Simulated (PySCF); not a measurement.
## Single-point calculation, with input and output: CBe (part 1 of 2)

CBe, multiplicity 3, computed with ROHF/cc-pvtz-dk, nevpt2 (PySCF 2.14.0).

Some settings of this run were made unusual or wrong on purpose. Figures and captions count atoms from 1; the log counts them from 0 in places.

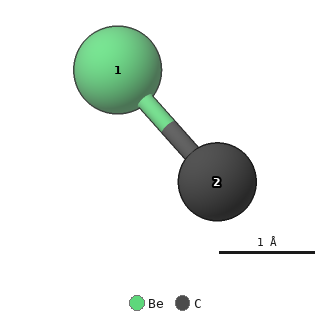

Fig. 1: The input geometry (ball-and-stick view, seen at an oblique angle; atoms are numbered from 1 in the order of the input). Sticks mark near contacts.

## Outcome

| quantity | value |
| --- | --- |
| outcome | converged |
| SCF energy | −52.286593 hartree |
| dipole moment | 4.34 D |
| hardware | 1 CPU thread, shared host |
| wall time | 2.9 s |

Some settings of this run were drawn to be unusual or wrong. It converged; results that depend on the unusual settings are not reference values.

## Input file
```python
from pyscf import gto, scf, mcscf, mrpt

mol = gto.M(
    atom='Be 0 0 0; C 0 0 1.67',
    basis='cc-pvtz-dk',
    charge=0,
    spin=2,
    verbose=4,
)
mf = scf.ROHF(mol)
mf = mf.sfx2c1e()
mf.conv_tol = 1e-16
mf.kernel()
mc = mcscf.CASSCF(mf, 6, 4)
mc.kernel()
mc.analyze()
mrpt.NEVPT(mc).kernel()
mf.dip_moment()
print('orbital energies (hartree):', mf.mo_energy[..., max(0, mol.nelec[1]-3):mol.nelec[0]+3].round(4))
```

Run as:
```bash
OMP_NUM_THREADS=1 python input.py
```

## What the program printed
```
PySCF version 2.14.0

[INPUT] verbose = 4
[INPUT] num. atoms = 2
[INPUT] num. electrons = 10
[INPUT] charge = 0
[INPUT] spin (= nelec alpha-beta = 2S) = 2
[INPUT] symmetry False subgroup None
[INPUT] Mole.unit = angstrom
[INPUT] Symbol           X                Y                Z      unit          X                Y                Z       unit  Magmom
[INPUT]  1 Be     0.000000000000   0.000000000000   0.000000000000 AA    0.000000000000   0.000000000000   0.000000000000 Bohr   0.0
[INPUT]  2 C      0.000000000000   0.000000000000   1.670000000000 AA    0.000000000000   0.000000000000   3.155842628024 Bohr   0.0

nuclear repulsion = 7.60494195334132
number of shells = 18
number of NR pGTOs = 85
number of NR cGTOs = 60
basis = cc-pvtz-dk
ecp = {}

******** <class 'pyscf.x2c.sfx2c1e.sfX2C1eROHF'> ********
method = sfX2C1eROHF
initial guess = minao
damping factor = 0
level_shift factor = 0
DIIS = <class 'pyscf.scf.diis.CDIIS'>
diis_start_cycle = 1
diis_space = 8
diis_damp = 0
SCF conv_tol = 1e-16
SCF conv_tol_grad = None
SCF max_cycles = 50
direct_scf = True
direct_scf_tol = 1e-13
num. doubly occ = 4  num. singly occ = 2

******** <class 'pyscf.x2c.sfx2c1e.SpinFreeX2CHelper'> ********
approx = 1e
xuncontract = 1
Set gradient conv threshold to 1e-08
init E= -52.2191319443234
  HOMO = -0.110154236702397  LUMO = -0.0621965523991763  gap/eV = 1.30500
cycle= 1 E= -52.2530536286816  delta_E= -0.0339  |g|= 0.202  |ddm|= 0.746
  HOMO = -0.213255101697213  LUMO = -0.0522726903583282  gap/eV = 4.38055
cycle= 2 E= -52.2722307097505  delta_E= -0.0192  |g|= 0.188  |ddm|= 0.289
  HOMO = -0.131623897715706  LUMO = -0.0342680531397352  gap/eV = 2.64919
cycle= 3 E= -52.2858829110115  delta_E= -0.0137  |g|= 0.0314  |ddm|= 0.115
  HOMO = -0.123204901970927  LUMO = -0.0266250003616886  gap/eV = 2.62807
cycle= 4 E= -52.286328842624  delta_E= -0.000446  |g|= 0.0208  |ddm|= 0.0441
  HOMO = -0.117258536829231  LUMO = -0.0286843742962182  gap/eV = 2.41023
cycle= 5 E= -52.2865636224003  delta_E= -0.000235  |g|= 0.00283  |ddm|= 0.0236
  HOMO = -0.117703084811559  LUMO = -0.0296921805718293  gap/eV = 2.39490
cycle= 6 E= -52.2865807650194  delta_E= -1.71e-05  |g|= 0.00165  |ddm|= 0.00689
  HOMO = -0.117459911032894  LUMO = -0.0299685931847451  gap/eV = 2.38076
cycle= 7 E= -52.2865890761661  delta_E= -8.31e-06  |g|= 0.000928  |ddm|= 0.0045
  HOMO = -0.117319397290233  LUMO = -0.0302193333513223  gap/eV = 2.37011
cycle= 8 E= -52.2865927712406  delta_E= -3.7e-06  |g|= 0.000323  |ddm|= 0.00407
  HOMO = -0.117305792959805  LUMO = -0.0302906204352089  gap/eV = 2.36780
cycle= 9 E= -52.2865930707026  delta_E= -2.99e-07  |g|= 0.000113  |ddm|= 0.00135
  HOMO = -0.117276911088839  LUMO = -0.0302986224957484  gap/eV = 2.36680
cycle= 10 E= -52.2865930849703  delta_E= -1.43e-08  |g|= 7.84e-06  |ddm|= 0.000273
  HOMO = -0.117276660898133  LUMO = -0.0302992265074691  gap/eV = 2.36678
cycle= 11 E= -52.2865930850175  delta_E= -4.72e-11  |g|= 1.24e-06  |ddm|= 1.84e-05
  HOMO = -0.117276616287426  LUMO = -0.0302991590184218  gap/eV = 2.36678
cycle= 12 E= -52.2865930850189  delta_E= -1.39e-12  |g|= 4.38e-07  |ddm|= 3.56e-06
  HOMO = -0.117276561343692  LUMO = -0.0302992054027005  gap/eV = 2.36677
cycle= 13 E= -52.286593085019  delta_E= -9.95e-14  |g|= 5.46e-08  |ddm|= 7.4e-07
  HOMO = -0.117276554438784  LUMO = -0.0302991998172653  gap/eV = 2.36677
cycle= 14 E= -52.286593085019  delta_E= -7.11e-15  |g|= 6.5e-09  |ddm|= 8.61e-08
  HOMO = -0.11727655357859  LUMO = -0.0302992010186207  gap/eV = 2.36677
cycle= 15 E= -52.286593085019  delta_E=    0  |g|= 5.45e-09  |ddm|= 1.46e-08
  HOMO = -0.117276555883847  LUMO = -0.0302992007180913  gap/eV = 2.36677
```

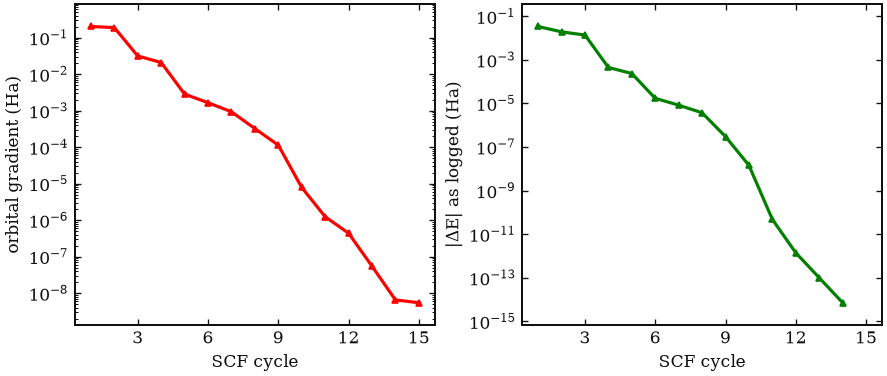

Fig. 2: Convergence of the self-consistent field: orbital gradient and size of the energy change against the SCF cycle. The residual falls at every step.

```
Extra cycle  E= -52.286593085019  delta_E= -1.42e-14  |g|= 4.33e-09  |ddm|= 1.1e-08
converged SCF energy = -52.286593085019

******** <class 'pyscf.mcscf.mc1step.CASSCF'> ********
CAS (3e+1e, 6o), ncore = 3, nvir = 51
max_cycle_macro = 50
max_cycle_micro = 4
conv_tol = 1e-07
conv_tol_grad = None
orbital rotation max_stepsize = 0.02
orbital rotation threshold for CI restart = 0.01
augmented hessian ah_max_cycle = 30
augmented hessian ah_conv_tol = 1e-12
augmented hessian ah_linear dependence = 1e-14
augmented hessian ah_level shift = 1e-08
augmented hessian ah_start_tol = 2.5
augmented hessian ah_start_cycle = 3
augmented hessian ah_grad_trust_region = 3
kf_trust_region = 3
kf_interval = 4
ci_response_space = 4
ci_grad_trust_region = 3
with_dep4 0
natorb = False
canonicalization = True
sorting_mo_energy = False
ao2mo_level = 2
internal_rotation = False
******** <class 'pyscf.fci.direct_spin1.FCISolver'> ********
max. cycles = 50
conv_tol = 1e-08
davidson only = False
linear dependence = 1e-12
level shift = 0.001
max iter space = 12
nroots = 1
pspace_size = 400
spin = None
CASCI E = -52.3339964333595  S^2 = 2.0000000
Set conv_tol_grad to 0.000316228
macro iter   1 ( 21 JK    4 micro), CASSCF E = -52.3707558431775  dE = -3.67594098e-02  S^2 = 2.0000000
               |grad[o]|=0.116  |grad[c]|=0.0324  |ddm|=0.196  |maxRot[o]|=0.241
macro iter   2 ( 19 JK    4 micro), CASSCF E = -52.3753458681205  dE = -4.59002494e-03  S^2 = 2.0000001
               |grad[o]|=0.0344  |grad[c]|=0.00576  |ddm|=0.00829  |maxRot[o]|=0.265
macro iter   3 ( 12 JK    4 micro), CASSCF E = -52.3753935533616  dE = -4.76852411e-05  S^2 = 2.0000023
               |grad[o]|=0.00271  |grad[c]|=0.000736  |ddm|=0.00922  |maxRot[o]|=0.031
macro iter   4 (  3 JK    1 micro), CASSCF E = -52.3753939369549  dE = -3.83593289e-07  S^2 = 2.0000021
               |grad[o]|=0.000166  |grad[c]|=0.000261  |ddm|=0.000589  |maxRot[o]|=0.00182
macro iter   5 (  3 JK    1 micro), CASSCF E = -52.3753940629690  dE = -1.26014108e-07  S^2 = 2.0000019
               |grad[o]|=9.95e-05  |grad[c]|=0.000152  |ddm|=0.000153  |maxRot[o]|=0.00106
macro iter   6 (  3 JK    1 micro), CASSCF E = -52.3753941023486  dE = -3.93795574e-08  S^2 = 2.0000017
               |grad[o]|=4.46e-05  |grad[c]|=0.000104  |ddm|=0.000167  |maxRot[o]|=0.000501
1-step CASSCF converged in   6 macro ( 61 JK  15 micro) steps
CASSCF canonicalization
Density matrix diagonal elements [1.49323089 0.9839317  0.9839317  0.50051508 0.01919532 0.01919532]
CASSCF energy = -52.3753941023486
CASCI E = -52.3753941023486  E(CI) = -3.66366073360189  S^2 = 2.0000017
Natural occ [1.51044002 0.9889338  0.9889338  0.48330595 0.01419321 0.01419321]
Natural orbital (expansion on meta-Lowdin AOs) in CAS space
               #1        #2        #3        #4        #5
0 Be 1s         -0.00065   0.00000  -0.00000  -0.00135  -0.00000
0 Be 2s          0.64442  -0.00000   0.00000   0.57524   0.00000
0 Be 3s          0.00931  -0.00000   0.00000  -0.02752   0.00000
0 Be 4s         -0.01743   0.00000  -0.00000  -0.03460  -0.00000
0 Be 2px        -0.00000   0.17879   0.05048  -0.00000   0.16554
0 Be 2py        -0.00000  -0.05048   0.17879  -0.00000   0.77311
0 Be 2pz        -0.10844   0.00000   0.00000  -0.30095  -0.00000
0 Be 3px        -0.00000   0.01993   0.00563  -0.00000   0.00945
0 Be 3py         0.00000  -0.00563   0.01993   0.00000   0.04414
0 Be 3pz         0.04385  -0.00000   0.00000  -0.02893   0.00000
0 Be 4px        -0.00000   0.01730   0.00489   0.00000   0.00204
0 Be 4py        -0.00000  -0.00489   0.01730  -0.00000   0.00954
0 Be 4pz        -0.02238   0.00000  -0.00000  -0.09174  -0.00000
0 Be 3dxy       -0.00000  -0.00000   0.00000  -0.00000   0.00000
0 Be 3dyz        0.00000  -0.00706   0.02501   0.00000   0.01888
0 Be 3dz^2       0.07166  -0.00000  -0.00000   0.15891   0.00000
0 Be 3dxz        0.00000   0.02501   0.00706  -0.00000   0.00404
0 Be 3dx2-y2    -0.00000  -0.00000   0.00000  -0.00000   0.00000
0 Be 4dxy        0.00000   0.00000   0.00000   0.00000   0.00000
0 Be 4dyz       -0.00000   0.00301  -0.01066  -0.00000  -0.00709
0 Be 4dz^2       0.00124   0.00000  -0.00000   0.00463  -0.00000
0 Be 4dxz        0.00000  -0.01066  -0.00301   0.00000  -0.00152
0 Be 4dx2-y2    -0.00000  -0.00000  -0.00000   0.00000   0.00000
0 Be 4f-3        0.00000   0.00000  -0.00000  -0.00000  -0.00000
0 Be 4f-2        0.00000   0.00000   0.00000   0.00000   0.00000
0 Be 4f-1        0.00000   0.00326  -0.01155   0.00000  -0.04261
0 Be 4f+0        0.03124   0.00000  -0.00000   0.08439   0.00000
0 Be 4f+1        0.00000  -0.01155  -0.00326   0.00000  -0.00912
0 Be 4f+2        0.00000  -0.00000   0.00000   0.00000  -0.00000
0 Be 4f+3        0.00000   0.00000  -0.00000   0.00000   0.00000
1 C 1s          -0.00148  -0.00000   0.00000   0.00142  -0.00000
1 C 2s          -0.44695   0.00000  -0.00000   0.04604  -0.00000
1 C 3s           0.09601  -0.00000  -0.00000   0.16376   0.00000
1 C 4s          -0.00053   0.00000  -0.00000   0.02107  -0.00000
1 C 2px         -0.00000   0.93573   0.26422   0.00000  -0.04814
1 C 2py         -0.00000  -0.26422   0.93573   0.00000  -0.22483
1 C 2pz         -0.59557   0.00000  -0.00000   0.69770   0.00000
1 C 3px          0.00000  -0.10922  -0.03084   0.00000  -0.08854
1 C 3py          0.00000   0.03084  -0.10922   0.00000  -0.41351
1 C 3pz          0.01121  -0.00000  -0.00000   0.08403  -0.00000
1 C 4px         -0.00000   0.01782   0.00503  -0.00000   0.01954
1 C 4py         -0.00000  -0.00503   0.01782  -0.00000   0.09124
1 C 4pz         -0.01489  -0.00000   0.00000  -0.06827  -0.00000
1 C 3dxy        -0.00000   0.00000   0.00000  -0.00000   0.00000
1 C 3dyz         0.00000   0.01560  -0.05526   0.00000  -0.32926
1 C 3dz^2        0.00056  -0.00000   0.00000  -0.07404   0.00000
1 C 3dxz         0.00000  -0.05526  -0.01560   0.00000  -0.07050
1 C 3dx2-y2     -0.00000  -0.00000   0.00000  -0.00000   0.00000
1 C 4dxy        -0.00000  -0.00000   0.00000   0.00000   0.00000
1 C 4dyz         0.00000   0.01032  -0.03656   0.00000  -0.12200
1 C 4dz^2       -0.00026  -0.00000   0.00000  -0.03147  -0.00000
1 C 4dxz         0.00000  -0.03656  -0.01032   0.00000  -0.02612
1 C 4dx2-y2     -0.00000  -0.00000   0.00000  -0.00000   0.00000
1 C 4f-3         0.00000  -0.00000  -0.00000   0.00000  -0.00000
1 C 4f-2        -0.00000   0.00000   0.00000   0.00000   0.00000
1 C 4f-1        -0.00000  -0.00556   0.01969   0.00000   0.03210
1 C 4f+0        -0.00105   0.00000  -0.00000   0.02354   0.00000
1 C 4f+1        -0.00000   0.01969   0.00556  -0.00000   0.00687
1 C 4f+2         0.00000  -0.00000  -0.00000   0.00000   0.00000
1 C 4f+3         0.00000   0.00000   0.00000  -0.00000  -0.00000
               #6
0 Be 1s         -0.00000
0 Be 2s         -0.00000
0 Be 3s          0.00000
0 Be 4s         -0.00000
0 Be 2px        -0.77311
0 Be 2py         0.16554
0 Be 2pz         0.00000
0 Be 3px        -0.04414
0 Be 3py         0.00945
0 Be 3pz         0.00000
0 Be 4px        -0.00954
0 Be 4py         0.00204
0 Be 4pz        -0.00000
0 Be 3dxy        0.00000
0 Be 3dyz        0.00404
0 Be 3dz^2       0.00000
0 Be 3dxz       -0.01888
0 Be 3dx2-y2     0.00000
0 Be 4dxy       -0.00000
0 Be 4dyz       -0.00152
0 Be 4dz^2       0.00000
0 Be 4dxz        0.00709
0 Be 4dx2-y2     0.00000
0 Be 4f-3       -0.00000
0 Be 4f-2       -0.00000
0 Be 4f-1       -0.00912
0 Be 4f+0       -0.00000
0 Be 4f+1        0.04261
0 Be 4f+2        0.00000
0 Be 4f+3       -0.00000
1 C 1s          -0.00000
1 C 2s           0.00000
1 C 3s          -0.00000
1 C 4s          -0.00000
1 C 2px          0.22483
1 C 2py         -0.04814
1 C 2pz          0.00000
1 C 3px          0.41351
1 C 3py         -0.08854
1 C 3pz          0.00000
1 C 4px         -0.09124
1 C 4py          0.01954
1 C 4pz          0.00000
1 C 3dxy         0.00000
1 C 3dyz        -0.07050
1 C 3dz^2        0.00000
1 C 3dxz         0.32926
1 C 3dx2-y2     -0.00000
1 C 4dxy         0.00000
1 C 4dyz        -0.02612
1 C 4dz^2        0.00000
1 C 4dxz         0.12200
1 C 4dx2-y2      0.00000
1 C 4f-3         0.00000
1 C 4f-2        -0.00000
1 C 4f-1         0.00687
1 C 4f+0        -0.00000
1 C 4f+1        -0.03210
1 C 4f+2        -0.00000
1 C 4f+3        -0.00000
<mo_coeff-mcscf|mo_coeff-hf>  1      1        0.99999923
<mo_coeff-mcscf|mo_coeff-hf>  2      2        0.99999506
<mo_coeff-mcscf|mo_coeff-hf>  3      3        0.99217250
<mo_coeff-mcscf|mo_coeff-hf>  4      4        0.99172708
<mo_coeff-mcscf|mo_coeff-hf>  5      5        0.99978184
<mo_coeff-mcscf|mo_coeff-hf>  6      6        0.99978184
<mo_coeff-mcscf|mo_coeff-hf>  7      7        0.94745665
<mo_coeff-mcscf|mo_coeff-hf>  8      8        0.70305523
<mo_coeff-mcscf|mo_coeff-hf>  8      12       0.44987026
<mo_coeff-mcscf|mo_coeff-hf>  9      9        0.70305523
<mo_coeff-mcscf|mo_coeff-hf>  9      13       0.44987026
<mo_coeff-mcscf|mo_coeff-hf>  10     10       0.96359774
<mo_coeff-mcscf|mo_coeff-hf>  11     11       0.93104558
<mo_coeff-mcscf|mo_coeff-hf>  12     8       -0.58927021
<mo_coeff-mcscf|mo_coeff-hf>  12     12       0.77942714
<mo_coeff-mcscf|mo_coeff-hf>  13     9       -0.58927021
<mo_coeff-mcscf|mo_coeff-hf>  13     13       0.77942714
<mo_coeff-mcscf|mo_coeff-hf>  14     14       0.61957795
<mo_coeff-mcscf|mo_coeff-hf>  14     17       0.77264909
<mo_coeff-mcscf|mo_coeff-hf>  15     18       0.54759850
<mo_coeff-mcscf|mo_coeff-hf>  15     20       0.62753903
<mo_coeff-mcscf|mo_coeff-hf>  16     19       0.54759850
<mo_coeff-mcscf|mo_coeff-hf>  16     21       0.62753903
<mo_coeff-mcscf|mo_coeff-hf>  17     15       0.99938344
<mo_coeff-mcscf|mo_coeff-hf>  18     16       0.99938344
<mo_coeff-mcscf|mo_coeff-hf>  19     14       0.77560224
<mo_coeff-mcscf|mo_coeff-hf>  19     17      -0.62752201
<mo_coeff-mcscf|mo_coeff-hf>  20     18       0.77087888
<mo_coeff-mcscf|mo_coeff-hf>  20     21       0.44223770
<mo_coeff-mcscf|mo_coeff-hf>  21     19       0.77087888
<mo_coeff-mcscf|mo_coeff-hf>  21     20      -0.44223770
<mo_coeff-mcscf|mo_coeff-hf>  22     22       0.97496004
<mo_coeff-mcscf|mo_coeff-hf>  23     23       0.97543513
<mo_coeff-mcscf|mo_coeff-hf>  24     25       0.99835187
<mo_coeff-mcscf|mo_coeff-hf>  25     26       0.99835187
<mo_coeff-mcscf|mo_coeff-hf>  26     24       0.99302152
<mo_coeff-mcscf|mo_coeff-hf>  27     27       0.99588792
<mo_coeff-mcscf|mo_coeff-hf>  28     28       0.99588792
<mo_coeff-mcscf|mo_coeff-hf>  29     29       0.97695873
<mo_coeff-mcscf|mo_coeff-hf>  30     30       0.97695873
<mo_coeff-mcscf|mo_coeff-hf>  31     31       0.99999905
<mo_coeff-mcscf|mo_coeff-hf>  32     32       0.99999905
<mo_coeff-mcscf|mo_coeff-hf>  33     33       0.99320107
<mo_coeff-mcscf|mo_coeff-hf>  34     34       0.96827412
<mo_coeff-mcscf|mo_coeff-hf>  35     35       0.96827412
<mo_coeff-mcscf|mo_coeff-hf>  36     36       0.96774575
<mo_coeff-mcscf|mo_coeff-hf>  37     37       0.96774575
<mo_coeff-mcscf|mo_coeff-hf>  38     38       0.99448696
<mo_coeff-mcscf|mo_coeff-hf>  39     39       0.99448696
<mo_coeff-mcscf|mo_coeff-hf>  40     40       0.99256370
<mo_coeff-mcscf|mo_coeff-hf>  41     41       0.99336643
<mo_coeff-mcscf|mo_coeff-hf>  42     42       0.99336643
<mo_coeff-mcscf|mo_coeff-hf>  43     43       0.99640425
```

Hardware used: one thread of Intel Xeon Platinum 8488C. The machine was shared with other jobs.
